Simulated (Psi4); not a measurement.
## Run report: AlHO₂, excited-state calculation

- system: AlHO₂, SMILES [O]=[Al][OH]
- method: TDA (CAM-B3LYP)/def2-TZVP, RKS (Psi4 1.11)

The geometry comes from this level: GFN2-xTB.

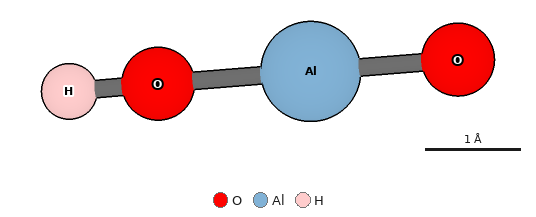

*The structure as given in the input (ball-and-stick view, seen at a tilt). Sticks mark near contacts.*

Bond lengths as drawn: Al–O 1.57 to 1.63 Å and H–O 0.95 Å.

Input (calc.py):
```python
import psi4

psi4.set_memory('1600 MB')
psi4.set_num_threads(1)
psi4.set_output_file('alho2.out', False)

m = psi4.geometry("""
0 1
O     -1.605830    -1.403740    -0.651200
Al    -0.474020    -0.415070    -0.191330
O      0.698750     0.609040     0.285100
H      1.381100     1.209770     0.557430
symmetry c1
""")

options = {'basis': 'def2-TZVP', 'puream': True, 'scf_type': 'pk', 'dft_radial_points': 99, 'dft_spherical_points': 590, 'save_jk': True}
psi4.set_options(options)

from psi4.driver.procrouting.response.scf_response import tdscf_excitations
e, wfn = psi4.energy("cam-b3lyp", return_wfn=True)
states = tdscf_excitations(wfn, states=8, tda=True)
for k, s in enumerate(states, 1):
    print(f"root {k}: {s['EXCITATION ENERGY'] * 27.211386:.4f} eV  f = {s['OSCILLATOR STRENGTH (LEN)']:.4f}  {s['SYMMETRY']}")
print('E =', round(e, 9))
```

Run on 1 thread of AMD EPYC (Zen 3), 64 GiB of memory available, shared host.

Launch command:
```bash
python calc.py
```

Log:
```
Psi4 1.11 release

   => Loading Basis Set <=

    Name: DEF2-TZVP
    Role: ORBITAL
    Keyword: BASIS

         ---------------------------------------------------------
                                   SCF
                              RKS Reference
                        1 Threads,   1525 MiB Core
         ---------------------------------------------------------

  ==> Geometry <==

    Molecular point group: c1
    Full point group: C1

    Geometry (in Angstrom), charge = 0, multiplicity = 1:

       Center              X                  Y                   Z               Mass
    ------------   -----------------  -----------------  -----------------  -----------------
         O           -1.173904399052    -1.025422982101    -0.476867475451    15.994914619570
         AL          -0.042094399052    -0.036752982101    -0.016997475451    26.981538530000
         O            1.130675600948     0.987357017899     0.459432524549    15.994914619570
         H            1.813025600948     1.588087017899     0.731762524549     1.007825032230

  Running in c1 symmetry.

  Rotational constants: A = 415612.28694  B =      0.19069  C =      0.19069 [cm^-1]
  Rotational constants: A = 12459742907.71411  B =   5716.86751  C =   5716.86491 [MHz]
  Nuclear repulsion =   87.552350944766232

  Charge       = 0
  Multiplicity = 1
  Electrons    = 30
  Nalpha       = 15
  Nbeta        = 15

  ==> Algorithm <==

  SCF Algorithm Type is PK.
  DIIS enabled.
  MOM disabled.
  Fractional occupation disabled.
  Guess Type is SAD.
  Energy threshold   = 1.00e-06
  Density threshold  = 1.00e-06
  Integral threshold = 1.00e-12

  ==> Primary Basis <==

  Basis Set: DEF2-TZVP
    Blend: DEF2-TZVP
    Number of shells: 39
    Number of basis functions: 105
    Number of Cartesian functions: 120
    Spherical Harmonics?: true
    Max angular momentum: 3

  ==> DFT Potential <==

   => LibXC <=

    Version 7.1.2

   => Composite Functional: CAM-B3LYP <=

    CAM-B3LYP Hyb-GGA Exchange-Correlation Functional

    Deriv               =              1
    GGA                 =           TRUE
    Meta                =          FALSE

    Exchange Hybrid     =           TRUE
    MP2 Hybrid          =          FALSE

   => Exchange Functionals <=

    0.3500         Becke 88 [omega = 0.3300]
    0.4600   Short-range recipe for B88 functional - erf [omega = 0.3300]

   => Exact (HF) Exchange <=

    0.4600            HF,LR [omega = 0.3300]
    0.1900               HF

   => Correlation Functionals <=

    0.1900   Vosko, Wilk & Nusair (VWN5)
    0.8100   Lee, Yang & Parr

   => LibXC Density Thresholds  <==

    XC_HYB_GGA_XC_CAM_B3LYP:  1.00E-14

   => Molecular Quadrature <=

    Radial Scheme          =       TREUTLER
    Pruning Scheme         =           NONE
    Nuclear Scheme         =       TREUTLER

    Blocking Scheme        =         OCTREE
    BS radius alpha        =              1
    Pruning alpha          =              1
    Radial Points          =             99
    Spherical Points       =            590
    Total Points           =         224548
    Total Blocks           =           1701
    Max Points             =            256
    Max Functions          =            102
    Weights Tolerance      =       1.00E-15

  ==> Integral Setup <==

  Using in-core PK algorithm.
   Calculation information:
      Number of atoms:                   4
      Number of AO shells:              39
      Number of primitives:             73
      Number of atomic orbitals:       120
      Number of basis functions:       105

      Integral cutoff                 1.00e-12
      Number of threads:                 1

  Performing in-core PK
  Using 46462185 doubles for integral storage.
  We computed 264289 shell quartets total.
  Whereas there are 304590 unique shell quartets.

  Computing range-separated integrals for PK
  We computed 264289 wK shell quartets total.
  Whereas there are 304590 wK unique shell quartets.

  ==> DiskJK: Disk-Based J/K Matrices <==

    J tasked:                  Yes
    K tasked:                  Yes
    wK tasked:                 Yes
    Omega:               3.300E-01
    Memory [MiB]:              927
    Schwarz Cutoff:          1E-12

  Cached 33.3% of DFT collocation blocks in 0.163 [GiB].

  Minimum eigenvalue in the overlap matrix is 3.0144784422E-03.
  Reciprocal condition number of the overlap matrix is 5.8569306499E-04.
    Using symmetric orthogonalization.

  ==> Pre-Iterations <==

  SCF Guess: Superposition of Atomic Densities via on-the-fly atomic UHF (no occupation information).

   -------------------------
    Irrep   Nso     Nmo
   -------------------------
     A        105     105
   -------------------------
    Total     105     105
   -------------------------

  ==> Iterations <==

                        Total Energy        Delta E     RMS |[F,P]|

   @RKS iter SAD:  -392.56880396594221   -3.92569e+02   0.00000e+00
   @RKS iter   1:  -393.00583748804803   -4.37034e-01   1.15158e-02 ADIIS/DIIS
   @RKS iter   2:  -390.27260829480269    2.73323e+00   2.30433e-02 ADIIS/DIIS
   @RKS iter   3:  -393.43936145152890   -3.16675e+00   5.08009e-03 ADIIS/DIIS
   @RKS iter   4:  -393.53117574937778   -9.18143e-02   2.35724e-03 ADIIS/DIIS
   @RKS iter   5:  -393.54944894428132   -1.82732e-02   2.56247e-04 ADIIS/DIIS
   @RKS iter   6:  -393.54964379815067   -1.94854e-04   1.10505e-04 ADIIS/DIIS
   @RKS iter   7:  -393.54968881135733   -4.50132e-05   2.83197e-05 DIIS
   @RKS iter   8:  -393.54969212060274   -3.30925e-06   5.87348e-06 DIIS
   @RKS iter   9:  -393.54969229675680   -1.76154e-07   9.22183e-07 DIIS
  Energy and wave function converged.

  ==> Post-Iterations <==

   Electrons on quadrature grid:
      Ntotal   =   29.9999999126 ; deviation = -8.743e-08

    Orbital Energies [Eh]
    ---------------------

    Doubly Occupied:

       1A    -56.106064     2A    -19.233421     3A    -19.122456
       4A     -4.222252     5A     -2.776693     6A     -2.776693
       7A     -2.770046     8A     -1.104348     9A     -0.929381
      10A     -0.658977    11A     -0.453627    12A     -0.453625
      13A     -0.368611    14A     -0.327465    15A     -0.327465

    Virtual:

      16A     -0.043936    17A      0.046672    18A      0.046673
      19A      0.067025    20A      0.145238    21A      0.195376
      22A      0.203330    23A      0.203330    24A      0.253490
      25A      0.253490    26A      0.344748    27A      0.344751
      28A      0.417969    29A      0.456693    30A      0.530484
      31A      0.530527    32A      0.538854    33A      0.622577
      34A      0.659562    35A      0.659564    36A      0.727825
      37A      0.757234    38A      0.757234    39A      0.772361
      40A      0.772361    41A      0.799900    42A      0.799900
      43A      0.826761    44A      0.826762    45A      0.874682
      46A      0.985598    47A      1.060125    48A      1.060177
      49A      1.239207    50A      1.507891    51A      1.578161
      52A      1.578161    53A      1.634029    54A      1.634070
      55A      1.737789    56A      1.825700    57A      1.825700
      58A      1.935561    59A      1.935566    60A      2.042876
      61A      2.181228    62A      2.181231    63A      2.333973
      64A      2.333981    65A      2.642980    66A      2.711942
      67A      2.779206    68A      2.779242    69A      2.935615
      70A      3.020586    71A      3.020611    72A      3.093474
      73A      3.754621    74A      3.805080    75A      4.139571
      76A      5.141543    77A      5.141543    78A      5.165635
      79A      5.165635    80A      5.295569    81A      5.295569
      82A      5.306799    83A      5.306799    84A      5.308991
      85A      5.308994    86A      5.494379    87A      5.494390
      88A      5.538624    89A      6.292178    90A      6.292178
      91A      6.466458    92A      6.466460    93A      6.508805
      94A      6.619376    95A      6.619409    96A      6.831135
      97A      6.831137    98A      6.961655    99A      7.154040
     100A      7.563883   101A      9.220058   102A      9.220069
     103A     10.339455   104A     43.498626   105A     43.796996

    Final Occupation by Irrep:
              A
    DOCC [    15 ]
    NA   [    15 ]
    NB   [    15 ]

  @RKS Final Energy:  -393.54969229675680

   => Energetics <=

    Nuclear Repulsion Energy =             87.5523509447662320
    One-Electron Energy =                -720.1789679614523720
    Two-Electron Energy =                 266.2938817669681839
    DFT Exchange-Correlation Energy =     -27.2169570470388003
    Empirical Dispersion Energy =           0.0000000000000000
    VV10 Nonlocal Energy =                  0.0000000000000000
    Total Energy =                       -393.5496922967568025

Computation Completed

Properties will be evaluated at   0.000000,   0.000000,   0.000000 [a0]

Properties computed using the SCF density matrix

 Multipole Moments:

 ------------------------------------------------------------------------------------
     Multipole            Electronic (a.u.)      Nuclear  (a.u.)        Total (a.u.)
 ------------------------------------------------------------------------------------

 L = 1.  Multiply by 2.5417464519 to convert [e a0] to [Debye]
 Dipole X            :         -0.0542966            1.7384876            1.6841910
 Dipole Y            :         -0.0480048            1.5226856            1.4746808
 Dipole Z            :         -0.0207913            0.7016850            0.6808937
 Magnitude           :                                                    2.3398288

 ------------------------------------------------------------------------------------

	total time  =         18 seconds =       0.30 minutes

******************************************************************************************
**********                               WARNING                                **********
**********       The names of excited state variables changed between 1.5       **********
**********     and 1.6. For a quick solution, remove the symmetry specifier     **********
**********   from the variable name. For full details, see 'Notes on Psivars'   **********
**********                        in the documentation.                         **********
******************************************************************************************

         ---------------------------------------------------------
                         TDSCF excitation energies
         ---------------------------------------------------------

  ==> Options <==

     Residual threshold  : 1.0000e-04
     Initial guess       : denominators
     Reference           : RHF
     Solver type         : TDA (Davidson)

  ==> Requested Excitations <==

      8 singlet states with A symmetry

  ==> Seeking the lowest 8 singlet states with A symmetry

                         Generalized Davidson Solver

  ==> Options <==

    Max number of iterations        = 60
    Eigenvector tolerance           = 1.0000e-04
    Max number of expansion vectors = 1600

  => Iterations <=
                           Max[D[value]]     Max[|R|]   # vectors
  DavidsonSolver iter   1:   2.68097e-01  5.90474e-02     32
  DavidsonSolver iter   2:   5.90960e-03  1.75159e-02     40
  DavidsonSolver iter   3:   1.42991e-04  2.57343e-03     48
  DavidsonSolver iter   4:   2.65395e-06  4.24597e-04     56
  DavidsonSolver iter   5:   9.87136e-08  1.10218e-04     61
  DavidsonSolver iter   6:   5.81941e-09  8.98005e-05     62      Converged

******************************************************************************************
**********                               WARNING                                **********
**********  Length-gauge rotatory strengths are **NOT** gauge-origin invariant  **********
******************************************************************************************

                                    Excitation Energy         Total Energy        Oscillator Strength             Rotatory Strength
     #   Sym: GS->ES (Trans)        au              eV              au          au (length)    au (velocity)    au (length)    au (velocity)
    ---- -------------------- --------------- --------------- --------------- --------------- --------------- --------------- ---------------
     1        A->A (1 A)       0.13674         3.72077        -393.41296       0.0368          0.0086          0.0000          0.0000
     2        A->A (1 A)       0.13674         3.72078        -393.41296       0.0368          0.0086          0.0000          0.0000
     3        A->A (1 A)       0.19360         5.26807        -393.35609       0.0486          0.0215         -0.0000         -0.0000
     4        A->A (1 A)       0.22846         6.21664        -393.32124       0.0000          0.0000         -0.0000         -0.0000
     5        A->A (1 A)       0.23338         6.35063        -393.31631       0.0000          0.0000         -0.0000          0.0000
     6        A->A (1 A)       0.23338         6.35063        -393.31631       0.0000          0.0000         -0.0000          0.0000
     7        A->A (1 A)       0.26512         7.21424        -393.28457       0.0320          0.0380         -0.0000         -0.0000
     8        A->A (1 A)       0.26512         7.21428        -393.28457       0.0320          0.0380          0.0000         -0.0000

Contributing excitations
Only contributions with abs(coeff) > 1.00e-01 will be printed:

Excited State    1 (1 A):   0.13674 au   333.22 nm f = 0.0368
  Sums of squares: Xssq =  1.000000e+00
     15a  ->  16a     0.984472 (96.919%)
     15a  ->  19a     0.124701 ( 1.555%)

Excited State    2 (1 A):   0.13674 au   333.22 nm f = 0.0368
  Sums of squares: Xssq =  1.000000e+00
     14a  ->  16a    -0.984472 (96.919%)
     14a  ->  19a    -0.124701 ( 1.555%)

Excited State    3 (1 A):   0.19360 au   235.35 nm f = 0.0486
  Sums of squares: Xssq =  1.000000e+00
     13a  ->  16a     0.889103 (79.050%)
     13a  ->  19a     0.119537 ( 1.429%)
     14a  ->  17a    -0.299968 ( 8.998%)
     15a  ->  18a     0.299961 ( 8.998%)

Excited State    4 (1 A):   0.22846 au   199.44 nm f = 0.0000
  Sums of squares: Xssq =  1.000000e+00
     14a  ->  18a    -0.698784 (48.830%)
     15a  ->  17a    -0.698927 (48.850%)

Excited State    5 (1 A):   0.23338 au   195.23 nm f = 0.0000
  Sums of squares: Xssq =  1.000000e+00
     14a  ->  18a    -0.700110 (49.015%)
     15a  ->  17a     0.699967 (48.995%)

Excited State    6 (1 A):   0.23338 au   195.23 nm f = 0.0000
  Sums of squares: Xssq =  1.000000e+00
     14a  ->  17a     0.700039 (49.005%)
     15a  ->  18a     0.700038 (49.005%)

Excited State    7 (1 A):   0.26512 au   171.86 nm f = 0.0320
  Sums of squares: Xssq =  1.000000e+00
     12a  ->  16a     0.956769 (91.541%)
     13a  ->  18a     0.266543 ( 7.105%)

Excited State    8 (1 A):   0.26512 au   171.86 nm f = 0.0320
  Sums of squares: Xssq =  1.000000e+00
     11a  ->  16a    -0.956761 (91.539%)
     13a  ->  17a     0.266566 ( 7.106%)

******************************************************************************************
**********                               WARNING                                **********
**********       The names of excited state variables changed between 1.5       **********
**********     and 1.6. For a quick solution, remove the symmetry specifier     **********
**********   from the variable name. For full details, see 'Notes on Psivars'   **********
**********                        in the documentation.                         **********
******************************************************************************************
```

Standard output:
```
root 1: 3.7208 eV  f = 0.0368  A
root 2: 3.7208 eV  f = 0.0368  A
root 3: 5.2681 eV  f = 0.0486  A
root 4: 6.2166 eV  f = 0.0000  A
root 5: 6.3506 eV  f = 0.0000  A
root 6: 6.3506 eV  f = 0.0000  A
root 7: 7.2142 eV  f = 0.0320  A
root 8: 7.2143 eV  f = 0.0320  A
E = -393.549692297
```

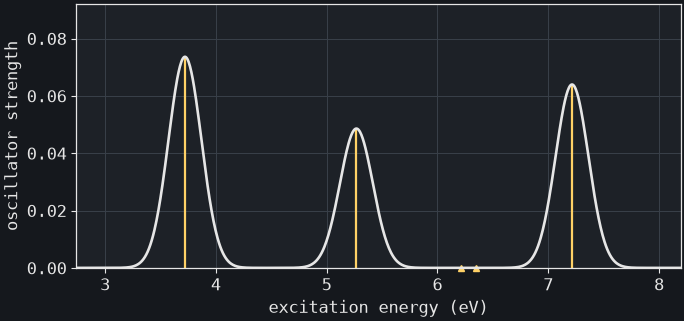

*Computed excitations as sticks (degenerate states added up, dark ones marked on the axis), with a Gaussian envelope of 0.35 eV full width at half maximum, scaled to the tallest.*

Of the 8 states the lowest lies at 3.72 eV (f = 0.037); the strongest line is at 3.72 eV, or 333 nm (f = 0.074, summed over 2 states that lie within 0.004 eV).

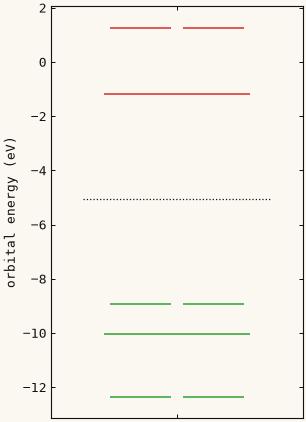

*Orbital energies near the frontier; the dotted line parts filled from empty levels, and levels within 0.02 eV of each other stand side by side.*

Highest filled −8.91 eV, lowest empty −1.20 eV, 7.71 eV apart.

Key numbers:

```tsv
quantity	value
outcome	converged
total energy	−393.549692 hartree
basis functions	105
HOMO	−8.91 eV
LUMO	−1.20 eV
dipole moment	5.95 D
lowest excitation	3.72 eV
wall time	93 s
peak memory	0.75 GiB
```
